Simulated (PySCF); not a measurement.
```xyz
13
charge 0, multiplicity 1
C     2.3239    1.7946    0.4547
C     1.7988    0.7133    0.4542
Si    0.9832   -0.9477    0.4215
C    -0.5242   -0.8381   -0.7331
Si   -1.9217    0.3100   -0.1540
H     2.7829    2.7418    0.4568
H     1.9609   -1.9213   -0.0904
H     0.5788   -1.3039    1.7872
H    -0.1877   -0.5096   -1.7175
H    -0.9295   -1.8412   -0.8730
H    -3.0245    0.2593   -1.1211
H    -2.4162   -0.1410    1.1499
H    -1.4290    1.6843   -0.0529
```

Work out the structure from the coordinates.

It has 13 atoms: 3 carbon, 8 hydrogen and 2 silicon (C3H8Si2). Its SMILES string is `C#C[SiH2]C[SiH3]`. It has no ring. Among its groups: alkyne, Si–H bond. This geometry has C1 symmetry. Coordination: 2 C linear; 2 Si tetrahedral; 1 C tetrahedral.

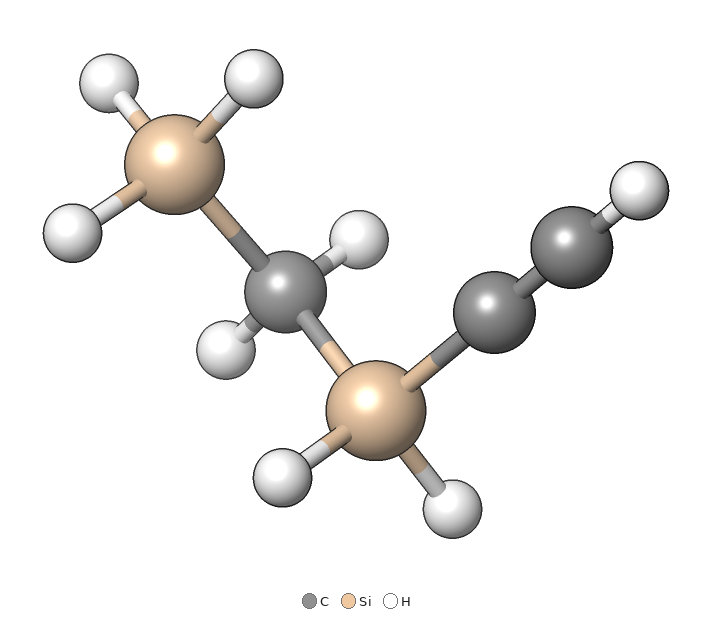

Figure drawn from computed geometries.

The TDDFT CAM-B3LYP/def2-SVPD run behind this (13 atoms in its input) took 29 s on one thread of Intel Xeon Platinum 8488C, with a peak memory of 0.75 GiB. The host was shared, so the time is rough.
